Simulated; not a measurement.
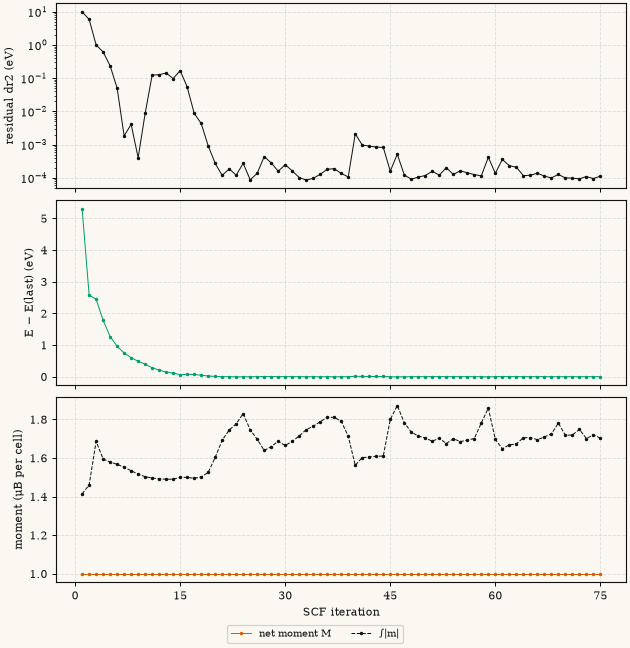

The plot shows the SCF iterations of a calculation: density residual dr2, Harris–Foulkes energy less its last value, magnetic moments. dr2 is the charge part; the magnetisation has a residual of its own.

AlO2 (3 atoms in the cell), run with an electronic-structure code.

```
crystal:
  lattice:
    - [0.0, 2.4434465994, 2.4434465994]
    - [2.4434465994, 0.0, 2.4434465994]
    - [2.4434465994, 2.4434465994, 0.0]
  atoms:
    - { symbol: Al, position: [0.5, 0.5, 0.5] }
    - { symbol: O, position: [0.0, 0.0, 0.0], spin: 0.55 }
    - { symbol: O, position: [0.75, 0.75, 0.75], spin: 0.55 }
basis:
  ecutwfc: 420
kpoints:
  mp_grid: { grid: [16, 16, 16] }
hamiltonian:
  xc: pbe
  hubbard: { sites: [{ species: O, l: p, u_eff: 40.0 }] }
scf:
  occupations: { method: gaussian, width: 0.1 }
  max_iter: 75
output:
  forces: true
  eigenvalues: true
  stress: true
magnetization:
  spin_polarized: true
```

Run as:
```bash
dft run input.yaml --threads 1 --pin off --max-ram 2560MiB --backend cpu --events-out ev --progress --plain --runs-dir out
```

**Did the calculation converge?**

Not converged after 75 iterations. After 3 sharp jumps up on the way, the residual stalls around 10⁻⁴ from about step 45 on. The program keeps the magnetisation out of the quasi-Newton mixer until iteration 16 and then restarts the mixer with it.

**How do the moments develop?**

The net moment stays at 1.0 μB per cell, though in an unconverged run this needn't be final.

**What lies behind the failure?**

The input holds a fault, an enormous or negative U: hamiltonian.hubbard set to {"sites": [{"species": "O", "l": "p", "u_eff": 40.0}]}.

Run time: the run behind this (3 atoms in its input) lasted 45 s of wall time on one thread of Intel Xeon Platinum 8375C (Ice Lake), with a peak memory of 0.42 GiB. The host was shared, so the time is rough. The program was a development build.
